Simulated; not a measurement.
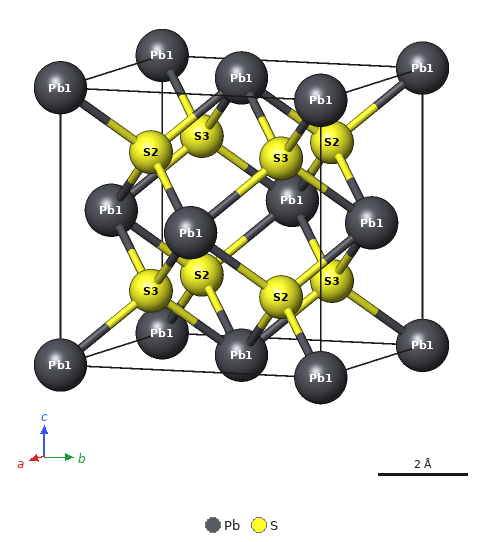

The structure as given in the input (ball-and-stick view of the cell 4 times as large as that of the calculation, set on its symmetry axes, seen slightly off an axis; atoms are numbered from 1 in the order of the input). An atom can appear more than once, as a periodic image. Near neighbours in the periodic cell (some may lie outside the picture): Pb has 8 S at 2.72 Å; S has 4 Pb at 2.72 Å.

# Single-point calculation, with input and output: PbS₂

System: PbS₂ (Fm-3m, 3 atoms in the cell).
Method: DFT PBEsol, scalar-relativistic, plane waves, PAW, no spin polarisation.

The structure was built on a prototype by a generator; it need not be a known phase. Figures and captions count atoms from 1; the log counts them from 0 in places.

## Input
```yaml
crystal:
  lattice:
    - [0.0, 3.1451560562, 3.1451560562]
    - [3.1451560562, 0.0, 3.1451560562]
    - [3.1451560562, 3.1451560562, 0.0]
  atoms:
    - { symbol: Pb, position: [0.0, 0.0, 0.0] }
    - { symbol: S, position: [0.25, 0.25, 0.25] }
    - { symbol: S, position: [0.75, 0.75, 0.75] }
basis:
  ecutwfc: 420
  ecutrho_ratio: 4
kpoints:
  mp_grid: { grid: [10, 10, 10] }
hamiltonian:
  xc: pbesol
scf:
  occupations: { method: gaussian, width: 0.05 }
output:
  forces: true
  stress: true
  eigenvalues: true
```

Launch command:
```bash
dft run input.yaml --threads 4 --pin off --max-ram 8192MiB --backend cpu --events-out ev --progress --plain --runs-dir out
```

## The program's output
```
Engine: dft, aarch64-unknown-linux-gnu
Pseudopotentials: kind: paw
Pseudopotential: Pb, paw, valence charge 14, recommended cutoff 420 eV (normal), Pb.paw
Pseudopotential: S, paw, valence charge 6, recommended cutoff 420 eV (normal), S.paw
Functional definition: PBEsol
  exchange = pbesol_x
  correlation = pbesol_c
Crystal: 3 atoms, lattice volume = 62.224 Å³
Basis set: ecut = 420 eV, 1243 PW (Γ), exchange–correlation on 60×60×60 points (8 copies of the dense FFT grid, shifted against one another)
Bands: 17, of which v1, the nominal top of the filled ones, is band 13 counted from 1 (12 counted from 0)
Symmetry: 48 space group operations
Space group: Fm-3m (ITA 225), of the structure as read, at distance tolerance 4.0e-5 Å
k-points: 47 of 1000
Non-local potential: Pb, projectors of the file, l = 0: 2, l = 1: 2, l = 2: 2, l = 3: 2
Non-local potential: S, projectors of the file, l = 0: 2, l = 1: 2, l = 2: 2
PAW form: soft (Blöchl's): semilocal exchange-correlation on the pseudo side does not see the compensation charge
PAW frozen core: Pb, regenerated for the run's functional, and the local potential with it (the file was generated under x = pbe(κ = 0.804, μ = 0.2195149727645171), c = pbe(β = 0.06672455060314922))
PAW frozen core: S, regenerated for the run's functional, and the local potential with it (the file was generated under x = pbe(κ = 0.804, μ = 0.2195149727645171), c = pbe(β = 0.06672455060314922))
PAW one-centre angular grid: Pb, 590 points (default); XC on 64 Gauss nodes
PAW one-centre angular grid: S, 110 points (default); XC on 64 Gauss nodes
Initial density: superposition of atomic densities (neutral atoms: chi_scale 0, normalization atom), corrected by the library's trained network
Initial wavefunctions: pseudopotential atomic-orbital guess
Functional: x = pbesol(κ = 0.804, μ = 0.12345679012345678), c = pbesol(β = 0.046)
SCF iter   1: F=—  HF=-13523.579994 eV  |F-HF|=—  |Δ(HF+E_count)|=         —  Δρ=8.64e-3  dr2=6.11e-2  ethr=1.77e-3  ⟨swp⟩=6.7  Hψ=4702  notcnv=0
preconditioner: auto → LDOS  [metal: Δε(μ)=0.010 eV  Ē_g=13.757 eV  σ=0.050 eV  W_gap=0.12  n_scr=14 (ndim 8)  ℏωp=24.0 eV  f_vac=0.029  D(μ)=3.87/eV (n_scr^D=50)  β→1.0]
SCF iter   2: F=—  HF=-13523.560156 eV  |F-HF|=—  |Δ(HF+E_count)|=   1.98e-2  Δρ=2.67e-3  dr2=6.92e-3  ethr=2.35e-4  ⟨swp⟩=2.8  Hψ=1641  notcnv=0  defer=4
SCF iter   3: F=—  HF=-13523.558650 eV  |F-HF|=—  |Δ(HF+E_count)|=   1.51e-3  Δρ=7.04e-4  dr2=2.32e-4  ethr=2.66e-5  ⟨swp⟩=2.6  Hψ=1445  notcnv=0  defer=4
SCF iter   4: F=—  HF=-13523.558608 eV  |F-HF|=—  |Δ(HF+E_count)|=   4.21e-5  Δρ=1.78e-4  dr2=1.70e-5  ethr=8.94e-7  ⟨swp⟩=2.0  Hψ=1405  notcnv=0  defer=4
SCF iter   5: F=—  HF=-13523.558638 eV  |F-HF|=—  |Δ(HF+E_count)|=   2.95e-5  Δρ=2.98e-5  dr2=3.90e-7  ethr=6.54e-8  ⟨swp⟩=2.0  Hψ=1276  notcnv=0  defer=4
SCF iter   6: F=-13523.558638 eV  HF=-13523.558638 eV  |F-HF|=2.61e-9  |Δ(HF+E_count)|=   3.12e-7  Δρ=3.92e-6  dr2=7.31e-9  ethr=3.85e-10  ⟨swp⟩=7.4  Hψ=4116  notcnv=0
SCF 1 converged in 6 iterations: F = -13523.558638 eV  dr2 = 7.31e-9
  greatest PAW one-centre occupation: 0.982 electrons in one spin orbital (limit 2), on the Pb atom at site 0 (counted from 0), in its partial waves of l = 2
SCF converged after 6 iterations
Free energy (F): -13523.558638 eV
Harris-Foulkes:  -13523.558638 eV  (|F-HF|=2.61e-9)
Internal energy: -13523.553503 eV  (E = F + TS)
E sigma→0 (E₀):  -13523.556070 eV
Entropy (-TS):   -0.005135 eV (-1.712 meV/atom)
Fermi energy:    9.094730 eV
--- Per-component energies (eV) ---
  E_band       = -18.605461
  E_kinetic    = 507.544958
  E_local      = -1320.154069  (includes V_loc(G=0)·N_el)
  E_nonlocal   = 412.485054
  E_hartree    = 519.954040
  E_xc         = -411.883352
  E_vxc        = -308.465475  (∫ρ·V_xc dr)
  E_paw        = -11427.064872  (= ΣΔE_a)
  E_vpaw       = -349.924330  (= ΣTr[D̂ρ^β])
  E_aug_tail   = 0.000052  (compensation charges beyond the density's cutoff)
  E_ewald      = -1804.621329
  E_core_change = 0.186015  (= ΣΔE_core)
  E_smearing   = -0.005135  (= −TS)
  E_closure    = -0.000000  (closes the sum)
  Σ components = -13523.558638   (vs F -13523.558638, Δ=0.00e0)
--- Forces (eV/Å), atoms counted from 1 ---
  atom   1  Pb    -0.00000000    -0.00000000    -0.00000000
  atom   2  S      0.00000000    -0.00000000    -0.00000000
  atom   3  S     -0.00000000    -0.00000000     0.00000000
  max |Σ_I F_I| component: 3.70e-17 eV/Å
--- Stress (GPa, compression-positive) ---
       13.337305      -0.000000      -0.000000
       -0.000000      13.337305      -0.000000
       -0.000000       0.000000      13.337305
  P = ⅓ Tr σ = 13.3373 GPa (133.373 kbar)
--- Band table (eV; the first three rows and the last of 47) ---
  k-point 0: bands = ["-7.3767", "-7.3767", "-7.3767", "-7.2342", "-7.2342", "-5.8777", "-1.6866", "5.3540", "6.2138", "6.2138", "6.2138", "7.5598", "7.5598", "7.5598", "11.3725", "11.3725", "11.3725"]
  k-point 1: bands = ["-7.3893", "-7.3727", "-7.3727", "-7.2343", "-7.2343", "-5.7861", "-1.7276", "4.6406", "6.0629", "6.1211", "6.1211", "7.5196", "7.5196", "8.3882", "11.5566", "11.5566", "11.5600"]
  k-point 2: bands = ["-7.4261", "-7.3627", "-7.3627", "-7.2336", "-7.2336", "-5.5061", "-1.8929", "3.4716", "5.9121", "5.9121", "6.0214", "7.3882", "7.3882", "9.3214", "12.0954", "12.0954", "12.3990"]
  k-point 46: bands = ["-7.5005", "-7.4116", "-7.2946", "-7.2521", "-7.2219", "-3.3934", "-2.8474", "-0.3091", "3.4689", "5.3853", "6.9190", "8.8042", "9.3706", "9.6281", "13.4427", "14.8020", "15.4565"]
```

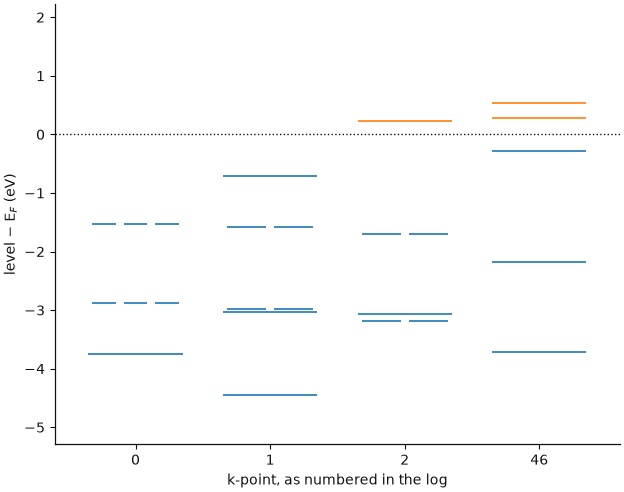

Kohn–Sham levels near the Fermi level (dotted) at the few k-points that the log prints; levels within 0.02 eV of each other stand side by side. The system is metallic on the full mesh.

## Results in brief

- outcome: converged
- space group (tolerance 0.01 Å): Fm-3m (225)
- electrons treated: 26
- free energy: −13523.5586 eV
- Fermi energy: 9.095 eV
- gap on the k-point mesh: none (metallic)
- pressure: 13.34 GPa
- largest force (length of the vector): under 0.001 eV/Å
- hardware: 4 threads of Arm Neoverse V2, 24 GiB of memory available, shared host
- wall time: 0.81 s (CPU time 2.6 s)
- peak memory: 0.37 GiB

Spin–orbit coupling is left out, which matters for Pb. The cell is under a pressure of 13.3 GPa at this level, so it is not at its equilibrium volume.
